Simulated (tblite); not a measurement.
## Geometry relaxation, with input and output: C₅H₁₄BNSi (part 1 of 3)

C₅H₁₄BNSi, computed with GFN2-xTB geometry optimisation, gas phase (tblite 0.8.0).

It belongs to a series of runs on one base structure; here: C replaced by Si.

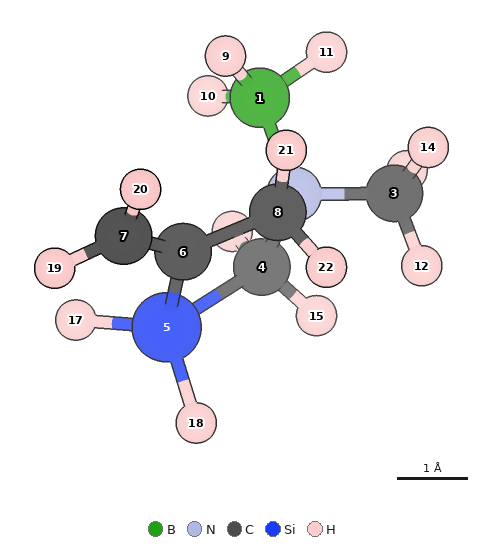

Figure 1. The input geometry (ball-and-stick view, seen at a tilt; atoms are numbered from 1 in the order of the input).

**The input**
```
{"job": {"kind": "relax", "xc": "GFN2-xTB", "basis": "xTB"}, "charge": 0, "multiplicity": 1}
B     -0.905400    -1.451200     0.724500
N     -0.711900    -0.200700    -0.124300
C     -2.042500     0.292200    -0.443900
C     -0.088300    -0.432300    -1.389600
Si     1.689800     0.121600    -1.205000
C      1.396000     0.671100     0.533400
C      2.302600     0.889900     1.489300
C     -0.080500     0.824000     0.633700
H     -0.485100    -1.335800     1.852100
H     -0.462200    -2.429000     0.259300
H     -2.093100    -1.629600     0.848900
H     -1.958100     1.119900    -1.193700
H     -2.575500    -0.551200    -0.919200
H     -2.568600     0.648700     0.444100
H     -0.582300     0.086000    -2.216100
H     -0.123200    -1.547400    -1.551900
H      2.670000    -0.933900    -1.334800
H      1.913300     1.258500    -2.105300
H      3.379200     0.752700     1.330300
H      2.014300     1.210100     2.492000
H     -0.388900     0.840200     1.694500
H     -0.310100     1.815700     0.180800
```

The first line tells a small driver script what to run in tblite; the rest is the geometry in Å.

Hardware: 1 CPU thread, shared host.

Launch command:
```bash
OMP_NUM_THREADS=1 python <driver script> task.json out
```

**The program's output**
```
step      E/eV     max force
  0    -644.18856    2.801
  1    -644.47601    1.461
  2    -644.57082    0.904
  3    -644.62657    0.582
  4    -644.67305    0.439
  5    -644.70111    0.343
  6    -644.71333    0.342
  7    -644.72794    0.325
  8    -644.73865    0.255
  9    -644.74748    0.182
 10    -644.75272    0.144
 11    -644.75629    0.138
 12    -644.75970    0.130
 13    -644.76354    0.139
 14    -644.76741    0.143
 15    -644.77082    0.143
 16    -644.77382    0.136
 17    -644.77703    0.150
 18    -644.78113    0.158
 19    -644.78610    0.177
 20    -644.79102    0.163
 21    -644.79557    0.178
 22    -644.80078    0.161
 23    -644.80750    0.180
 24    -644.81604    0.223
 25    -644.82642    0.296
 26    -644.83824    0.291
 27    -644.85054    0.216
 28    -644.86197    0.199
 29    -644.87133    0.185
 30    -644.87879    0.187
 31    -644.88534    0.202
 32    -644.89126    0.187
 33    -644.89634    0.154
 34    -644.89989    0.188
 35    -644.90397    0.163
 36    -644.90768    0.161
 37    -644.91219    0.155
 38    -644.91560    0.166
 39    -644.91950    0.175
 40    -644.92271    0.147
 41    -644.92620    0.143
 42    -644.92962    0.130
 43    -644.93267    0.130
 44    -644.93499    0.099
 45    -644.93686    0.117
 46    -644.93865    0.086
 47    -644.94054    0.117
 48    -644.94241    0.114
 49    -644.94408    0.081
 50    -644.94548    0.087
 51    -644.94680    0.089
 52    -644.94843    0.110
 53    -644.95039    0.090
 54    -644.95231    0.079
 55    -644.95387    0.073
 56    -644.95526    0.112
 57    -644.95669    0.130
 58    -644.95799    0.088
 59    -644.95900    0.063
 60    -644.95989    0.068
 61    -644.96105    0.085
 62    -644.96285    0.119
 63    -644.96556    0.122
 64    -644.96906    0.131
 65    -644.97326    0.147
 66    -644.97880    0.204
 67    -644.98655    0.229
 68    -644.99738    0.273
 69    -644.97480    0.677
 70    -645.01460    0.270
 71    -645.02211    0.218
 72    -645.03328    0.346
 73    -645.04067    0.223
 74    -645.05066    0.186
 75    -645.06319    0.168
 76    -645.07143    0.203
 77    -645.07595    0.153
 78    -645.08086    0.143
 79    -645.09018    0.164
 80    -645.09495    0.132
 81    -645.09898    0.109
 82    -645.10130    0.099
 83    -645.10384    0.098
 84    -645.10641    0.119
 85    -645.10838    0.124
 86    -645.11056    0.100
 87    -645.11226    0.101
 88    -645.11368    0.091
 89    -645.11500    0.084
 90    -645.11640    0.074
 91    -645.11765    0.064
 92    -645.11872    0.063
 93    -645.11961    0.060
 94    -645.12040    0.084
 95    -645.12106    0.085
 96    -645.12156    0.069
 97    -645.12198    0.044
 98    -645.12240    0.045
 99    -645.12286    0.043
100    -645.12331    0.036
101    -645.12374    0.034
102    -645.12412    0.037
103    -645.12443    0.040
104    -645.12469    0.035
105    -645.12486    0.025
106    -645.12496    0.022
107    -645.12503    0.018
108    -645.12509    0.016
109    -645.12514    0.013
110    -645.12518    0.014
111    -645.12522    0.015
112    -645.12526    0.014
113    -645.12529    0.012
114    -645.12533    0.014
115    -645.12536    0.013
116    -645.12540    0.015
117    -645.12544    0.014
118    -645.12549    0.014
119    -645.12554    0.017
120    -645.12560    0.017
121    -645.12566    0.022
122    -645.12571    0.017
123    -645.12575    0.012
124    -645.12577    0.010
125    -645.12579    0.010
126    -645.12582    0.011
127    -645.12584    0.013
128    -645.12587    0.013
129    -645.12591    0.014
130    -645.12595    0.020
131    -645.12600    0.017
132    -645.12604    0.015
133    -645.12606    0.015
134    -645.12608    0.012
135    -645.12610    0.011
136    -645.12612    0.007
```

**Trajectory as extended XYZ (Å, eV, eV/Å), 22 of the 137 frames kept, from step=0 to step=136**
```
22
Properties=species:S:1:pos:R:3:forces:R:3 step=0 energy=-644.18856
B    -0.9054   -1.4512    0.7245   -0.8620  -1.7720   1.9910
N    -0.7119   -0.2007   -0.1243   -1.8350   1.1720  -0.3360
C    -2.0425    0.2922   -0.4439   -0.6930   0.1610  -0.9480
C    -0.0883   -0.4323   -1.3896    0.8480  -1.6970  -1.0060
Si    1.6898    0.1216   -1.2050    0.8590  -0.0290  -0.6170
C     1.3960    0.6711    0.5334    1.2020   0.2260   0.8710
C     2.3026    0.8899    1.4893   -0.2440  -0.0260  -0.0100
C    -0.0805    0.8240    0.6337    0.9820   1.7000   0.9760
H    -0.4851   -1.3358    1.8521    0.2370   0.1610  -0.2420
H    -0.4622   -2.4290    0.2593    0.4770  -0.3330  -0.4340
H    -2.0931   -1.6296    0.8489    0.0200  -0.1690   0.0830
H    -1.9581    1.1199   -1.1937   -0.2510  -0.2730   0.5880
H    -2.5755   -0.5512   -0.9192   -0.0950   0.6140   0.2910
H    -2.5686    0.6487    0.4441    0.0120  -0.2130  -0.1870
H    -0.5823    0.0860   -2.2161   -0.0320  -0.2290   0.0730
H    -0.1232   -1.5474   -1.5519   -0.1620   1.1120  -0.2750
H     2.6700   -0.9339   -1.3348    0.2070  -0.1370  -0.1030
H     1.9133    1.2585   -2.1053    0.1410   0.0390  -0.0600
H     3.3792    0.7527    1.3303   -0.7110   0.0950  -0.0230
H     2.0143    1.2101    2.4920    0.0960  -0.1300  -0.3050
H    -0.3889    0.8402    1.6945   -0.1720  -0.1120  -0.5400
H    -0.3101    1.8157    0.1808   -0.0240  -0.1590   0.2120
22
Properties=species:S:1:pos:R:3:forces:R:3 step=6 energy=-644.71333
B    -0.9517   -1.5623    0.8190    0.0420   0.2310  -0.0690
N    -0.7491   -0.1673   -0.1293   -0.1480  -0.0180  -0.0670
C    -2.0802    0.3149   -0.4717   -0.1230   0.0330  -0.0030
C    -0.0525   -0.4597   -1.3953    0.0140  -0.1070  -0.1170
Si    1.7540    0.1142   -1.2288   -0.0310  -0.0710   0.0160
C     1.4382    0.6906    0.5301   -0.0720   0.0430   0.0440
C     2.3032    0.8935    1.5104   -0.0140   0.0280  -0.0390
C    -0.0471    0.8785    0.6360   -0.0540   0.0320  -0.0180
H    -0.4413   -1.3260    1.8735   -0.0510  -0.1390  -0.1010
H    -0.4174   -2.4547    0.2327   -0.0540   0.0400   0.1390
H    -2.1401   -1.6886    0.8901    0.2160  -0.2110   0.1610
H    -2.0158    1.1555   -1.1801   -0.1020  -0.0500   0.1540
H    -2.6360   -0.5075   -0.9223   -0.0400   0.1720  -0.0360
H    -2.6007    0.6350    0.4288   -0.0480  -0.0050  -0.0180
H    -0.5626    0.0470   -2.2206    0.1040   0.0830  -0.0030
H    -0.1478   -1.5245   -1.6015    0.0350   0.0230   0.0180
H     2.7234   -0.9644   -1.3577    0.0810   0.0540  -0.0750
H     1.9466    1.2706   -2.1241    0.1460  -0.1190   0.0100
H     3.3580    0.7565    1.3338   -0.0240   0.0190   0.1030
H     2.0130    1.2086    2.5033   -0.0030  -0.0460  -0.0740
H    -0.4053    0.8460    1.6672    0.0640   0.0600  -0.0590
H    -0.2993    1.8636    0.2058    0.0630  -0.0510   0.0340
22
Properties=species:S:1:pos:R:3:forces:R:3 step=13 energy=-644.76354
B    -0.9394   -1.5535    0.8191    0.0530   0.0510  -0.0130
N    -0.7718   -0.1573   -0.1415   -0.0440  -0.1190   0.0130
C    -2.1131    0.3274   -0.4677    0.0490  -0.0040   0.0230
C    -0.0581   -0.4618   -1.4023    0.0000  -0.0020  -0.0200
Si    1.7608    0.0855   -1.2240   -0.0200  -0.0370   0.0090
C     1.4335    0.6841    0.5225   -0.1150   0.0300   0.0430
C     2.2903    0.8978    1.5066    0.0000  -0.0260   0.0380
C    -0.0526    0.8845    0.6241   -0.1060  -0.0390  -0.0460
H    -0.4225   -1.3387    1.8669    0.0770   0.0590   0.0160
H    -0.4059   -2.4489    0.2502    0.0770  -0.0170  -0.0580
H    -2.1039   -1.7568    0.9466   -0.0420   0.0460  -0.0260
H    -2.0602    1.1903   -1.1464   -0.0230  -0.0260   0.0790
H    -2.6840   -0.4691   -0.9472    0.0820   0.0800   0.0490
H    -2.6318    0.6244    0.4433    0.0150  -0.0540  -0.0230
H    -0.5270    0.0712   -2.2357   -0.0260   0.0010   0.0300
H    -0.1520   -1.5275   -1.6116   -0.0670   0.1220   0.0020
H     2.7648   -0.9523   -1.3887    0.0370  -0.0740   0.0030
H     2.0154    1.2194   -2.1249    0.0550  -0.0030  -0.0400
H     3.3478    0.7630    1.3579    0.0220  -0.0120   0.0010
H     1.9919    1.2038    2.4973   -0.0680   0.0320  -0.0070
H    -0.4016    0.8612    1.6584    0.0140   0.0280  -0.0670
H    -0.2908    1.8728    0.1964    0.0320  -0.0340  -0.0050
22
Properties=species:S:1:pos:R:3:forces:R:3 step=19 energy=-644.78610
B    -0.9042   -1.5465    0.8150    0.0690  -0.0110  -0.0340
N    -0.7821   -0.1649   -0.1443    0.0990   0.0440   0.0150
C    -2.1204    0.3274   -0.4454   -0.0160  -0.0390  -0.0050
C    -0.0700   -0.4452   -1.4097   -0.0150  -0.0320  -0.0220
Si    1.7690    0.0510   -1.2126   -0.0380  -0.0410  -0.0920
C     1.4125    0.6666    0.5245    0.0670  -0.0350  -0.0680
C     2.2589    0.8882    1.5142    0.0170   0.0600   0.0250
C    -0.0690    0.8763    0.6088    0.0800   0.1000   0.0220
H    -0.3663   -1.3072    1.8502    0.0140  -0.0250  -0.0080
H    -0.3574   -2.4341    0.2361    0.0010   0.0200   0.0170
H    -2.0667   -1.7566    0.9570   -0.0040  -0.0300   0.0080
H    -2.0792    1.2153   -1.0820    0.0300   0.1090  -0.0510
H    -2.6857   -0.4420   -0.9567   -0.0790  -0.1450  -0.0630
H    -2.6418    0.5831    0.4718   -0.0200  -0.0320   0.1180
H    -0.5324    0.1106   -2.2305    0.0050   0.0690   0.0110
H    -0.2000   -1.4998   -1.6319   -0.0010  -0.0380  -0.1010
H     2.7862   -0.9794   -1.3941   -0.0980  -0.0690   0.0900
H     2.0900    1.1580   -2.1340   -0.0440  -0.0100   0.0380
H     3.3184    0.7598    1.3768    0.0150  -0.0320   0.0430
H     1.9371    1.2207    2.4874   -0.0110   0.0140   0.0740
H    -0.4199    0.8833    1.6390   -0.0560   0.0040   0.0340
H    -0.2875    1.8547    0.1596   -0.0150   0.1180  -0.0510
22
Properties=species:S:1:pos:R:3:forces:R:3 step=26 energy=-644.83824
B    -0.7992   -1.5232    0.7928   -0.0080  -0.1360   0.0470
N    -0.7794   -0.1513   -0.1647    0.0900   0.0600  -0.0100
C    -2.1424    0.3036   -0.4030    0.0160  -0.0160   0.0540
C    -0.1144   -0.4155   -1.4536    0.1110   0.1590   0.0020
Si    1.7499   -0.0458   -1.2090    0.1620   0.1290   0.2050
C     1.4053    0.6616    0.5141    0.0360   0.0230  -0.0600
C     2.2102    0.9029    1.5385   -0.0620  -0.1070  -0.0450
C    -0.0751    0.9241    0.5524    0.1090  -0.0730   0.0110
H    -0.2312   -1.2695    1.8118   -0.0430   0.0050  -0.0490
H    -0.2385   -2.3981    0.2024   -0.0120   0.0840  -0.0140
H    -1.9522   -1.7784    0.9741    0.0900  -0.0570   0.0200
H    -2.1206    1.2625   -0.9384   -0.1740  -0.1010  -0.0390
H    -2.6872   -0.4421   -0.9773   -0.0100   0.0330  -0.0220
H    -2.6413    0.4354    0.5553   -0.0660   0.0410  -0.0430
H    -0.5374    0.2581   -2.2076    0.0510  -0.0150  -0.0760
H    -0.3182   -1.4385   -1.7709   -0.0620   0.1460   0.0670
H     2.7104   -1.1452   -1.2975   -0.1670  -0.0030   0.0420
H     2.1817    1.0347   -2.1270   -0.0860  -0.1270   0.0590
H     3.2738    0.7206    1.4843   -0.1450   0.0320  -0.0030
H     1.8287    1.2652    2.4865    0.1050   0.0010  -0.1290
H    -0.4673    0.9588    1.5701    0.0630   0.0820  -0.0160
H    -0.2658    1.8993    0.0659    0.0040  -0.1610  -0.0020
22
Properties=species:S:1:pos:R:3:forces:R:3 step=32 energy=-644.89126
B    -0.6893   -1.5174    0.7698   -0.0760   0.0420  -0.0180
N    -0.7707   -0.1253   -0.1835   -0.1590   0.0220   0.0240
C    -2.1644    0.2705   -0.3562   -0.0840   0.0310  -0.0250
C    -0.1304   -0.3320   -1.4911   -0.1140  -0.0100   0.0690
Si    1.7435   -0.1291   -1.1685    0.0070  -0.0240   0.0490
C     1.4012    0.6620    0.5029   -0.0670   0.0080   0.0960
C     2.1604    0.8939    1.5595    0.0420   0.0470   0.0110
C    -0.0676    0.9631    0.5015   -0.0940   0.0040  -0.0050
H    -0.1090   -1.2306    1.7698    0.0090   0.0010  -0.0350
H    -0.1097   -2.3478    0.1440    0.0540   0.0320  -0.0480
H    -1.8150   -1.8370    1.0001    0.0350  -0.0300  -0.0600
H    -2.2325    1.2686   -0.8121   -0.0010  -0.0920  -0.0160
H    -2.6852   -0.4414   -0.9961    0.0500  -0.0370   0.0930
H    -2.6566    0.2934    0.6166    0.0090   0.0120  -0.0970
H    -0.4972    0.4157   -2.2078    0.0540   0.0730   0.0910
H    -0.4354   -1.3010   -1.8772    0.0530  -0.0560   0.0150
H     2.5565   -1.3303   -1.1682    0.0140  -0.1050  -0.0010
H     2.2464    0.8752   -2.1074    0.1220   0.0630  -0.1270
H     3.2137    0.6811    1.5818    0.0480  -0.0280  -0.0780
H     1.7467    1.3186    2.4624    0.0340   0.0020   0.0260
H    -0.4756    1.0659    1.5075    0.0380   0.0360   0.0180
H    -0.2403    1.9033   -0.0485    0.0270   0.0100   0.0190
22
Properties=species:S:1:pos:R:3:forces:R:3 step=39 energy=-644.91950
B    -0.6782   -1.5139    0.7496    0.0040   0.0800  -0.0370
N    -0.7896   -0.1107   -0.1709    0.0100   0.0010   0.0120
C    -2.1901    0.2567   -0.3554    0.0360  -0.0360   0.0070
C    -0.1337   -0.3040   -1.4714   -0.0140   0.0280  -0.0030
Si    1.7476   -0.1395   -1.1429   -0.0720  -0.1460  -0.0630
C     1.3858    0.6619    0.5193    0.0290   0.0520  -0.0190
C     2.1653    0.9023    1.5585    0.0350  -0.0040   0.0270
C    -0.0809    0.9777    0.5087   -0.0060   0.0460   0.0150
H    -0.0976   -1.2232    1.7451   -0.0220  -0.0270   0.0670
H    -0.0647   -2.3015    0.1010    0.0380  -0.0400  -0.0120
H    -1.7891   -1.8790    0.9675   -0.0100  -0.0190  -0.0270
H    -2.2806    1.2387   -0.8405    0.0040  -0.1010   0.0000
H    -2.6802   -0.4972   -0.9698   -0.0020   0.0270   0.0230
H    -2.6901    0.2868    0.6120    0.0300   0.0450  -0.0410
H    -0.4626    0.4842   -2.1625   -0.0460  -0.0590  -0.0070
H    -0.4362   -1.2673   -1.8792   -0.0210   0.1200  -0.0300
H     2.4809   -1.3995   -1.1273    0.0080   0.0640   0.0030
H     2.2872    0.8235   -2.1204    0.0610  -0.0630   0.0540
H     3.2140    0.6659    1.5511    0.0490   0.0080  -0.0310
H     1.7815    1.3333    2.4706    0.0140   0.0190   0.0320
H    -0.4691    1.1152    1.5175   -0.0900  -0.0370   0.0010
H    -0.2302    1.9092   -0.0611   -0.0360   0.0400   0.0300
22
Properties=species:S:1:pos:R:3:forces:R:3 step=45 energy=-644.93686
B    -0.6522   -1.5028    0.7305    0.0320  -0.0250   0.0000
N    -0.7934   -0.0960   -0.1634    0.0370  -0.0320  -0.0220
C    -2.1993    0.2357   -0.3461    0.0070   0.0100  -0.0130
C    -0.1490   -0.2687   -1.4682    0.0470   0.0050  -0.0410
Si    1.7277   -0.1756   -1.1210    0.0560   0.0120  -0.0100
C     1.3780    0.6784    0.5240   -0.0410  -0.0290  -0.0080
C     2.1729    0.9080    1.5551   -0.0010   0.0320  -0.0170
C    -0.0915    1.0010    0.5132   -0.0200  -0.0240   0.0100
H    -0.0937   -1.2249    1.7440   -0.0390  -0.0070   0.0270
H    -0.0108   -2.2656    0.0716    0.0290   0.0010   0.0380
H    -1.7530   -1.9090    0.9226   -0.0340  -0.0170  -0.0080
H    -2.3098    1.1950   -0.8585   -0.0160   0.0980  -0.0610
H    -2.6772   -0.5380   -0.9417   -0.0180  -0.0490   0.0050
H    -2.7024    0.2863    0.6149    0.0060   0.0170   0.0860
H    -0.4677    0.5398   -2.1354   -0.0030   0.0540  -0.0650
H    -0.4700   -1.2071   -1.9092   -0.0610  -0.0210  -0.0200
H     2.4357   -1.4455   -1.0921   -0.0010  -0.0270   0.0450
H     2.3580    0.7281   -2.0966    0.0050   0.0200   0.0050
H     3.2200    0.6607    1.5278    0.0060  -0.0020  -0.0190
H     1.8132    1.3490    2.4726    0.0030   0.0250   0.0050
H    -0.5048    1.1381    1.5122    0.0350  -0.0350   0.0590
H    -0.2409    1.9328   -0.0571   -0.0280  -0.0040   0.0070
22
Properties=species:S:1:pos:R:3:forces:R:3 step=52 energy=-644.94843
B    -0.6621   -1.5083    0.7245    0.0060  -0.0550   0.0100
N    -0.7914   -0.0932   -0.1706    0.0050  -0.0270   0.0490
C    -2.1971    0.2363   -0.3545   -0.0110  -0.0060   0.0080
C    -0.1472   -0.2561   -1.4806   -0.0120  -0.0050   0.0690
Si    1.7293   -0.1784   -1.1156   -0.0280   0.0970  -0.0440
C     1.3733    0.6841    0.5252   -0.0010  -0.0230  -0.0030
C     2.1891    0.9230    1.5385    0.0040  -0.0020  -0.0130
C    -0.0983    0.9939    0.5311    0.0190  -0.0080  -0.0100
H    -0.1517   -1.2408    1.7690   -0.0420   0.0390  -0.0550
H     0.0171   -2.2604    0.0884   -0.0060   0.0460   0.0360
H    -1.7679   -1.9280    0.8730    0.0330  -0.0130  -0.0430
H    -2.3153    1.1688   -0.9180    0.0040   0.0290   0.0100
H    -2.6775   -0.5722   -0.9003   -0.0550   0.0010  -0.0120
H    -2.6845    0.3343    0.6126   -0.0070   0.0240   0.0250
H    -0.4645    0.5592   -2.1459    0.0450  -0.0100   0.0320
H    -0.4894   -1.1894   -1.9208    0.0270   0.0120  -0.0260
H     2.4184   -1.4551   -1.0527    0.0310  -0.0460   0.0100
H     2.3785    0.7268   -2.0822   -0.0140  -0.0420   0.0330
H     3.2340    0.6703    1.4804    0.0130   0.0160  -0.0040
H     1.8639    1.3657    2.4689   -0.0410   0.0180  -0.0460
H    -0.4985    1.1014    1.5412    0.0170  -0.0570  -0.0270
H    -0.2687    1.9376   -0.0124    0.0130   0.0110   0.0010
22
Properties=species:S:1:pos:R:3:forces:R:3 step=58 energy=-644.95799
B    -0.6622   -1.5171    0.7152   -0.0400   0.0430  -0.0070
N    -0.7992   -0.1007   -0.1735   -0.0100   0.0390  -0.0210
C    -2.2069    0.2390   -0.3464    0.0000   0.0230   0.0060
C    -0.1493   -0.2483   -1.4814   -0.0170   0.0040  -0.0140
Si    1.7273   -0.1943   -1.1167   -0.0030  -0.0590   0.0650
C     1.3688    0.6755    0.5149    0.0300   0.0180   0.0130
C     2.1939    0.9370    1.5144   -0.0030   0.0270  -0.0060
C    -0.1030    0.9777    0.5376    0.0190  -0.0100   0.0150
H    -0.2093   -1.2227    1.7746   -0.0340  -0.0140   0.0500
H     0.0731   -2.2370    0.1144    0.0430  -0.0090  -0.0330
H    -1.7567   -1.9732    0.8100   -0.0070  -0.0390  -0.0360
H    -2.3238    1.1615   -0.9307    0.0260  -0.0330   0.0370
H    -2.7131   -0.5755   -0.8634    0.0150   0.0490   0.0240
H    -2.6752    0.3752    0.6285    0.0260  -0.0320  -0.0470
H    -0.4358    0.5918   -2.1280   -0.0290   0.0150   0.0020
H    -0.5060   -1.1589   -1.9549    0.0180  -0.0290   0.0040
H     2.4119   -1.4726   -1.0115    0.0050  -0.0340  -0.0310
H     2.4215    0.6890   -2.0633   -0.0230   0.0160  -0.0550
H     3.2408    0.6919    1.4487   -0.0220   0.0330   0.0190
H     1.8657    1.3995    2.4337    0.0110  -0.0040  -0.0030
H    -0.4890    1.0451    1.5552   -0.0100   0.0430   0.0000
H    -0.2840    1.9364    0.0218    0.0030  -0.0470   0.0160
```

Timing: the GFN2-xTB geometry optimisation behind this (22 atoms in its input) took 2 s of wall time on one thread of Arm Neoverse N1, with a peak memory of 0.18 GiB. The machine was shared with other jobs.
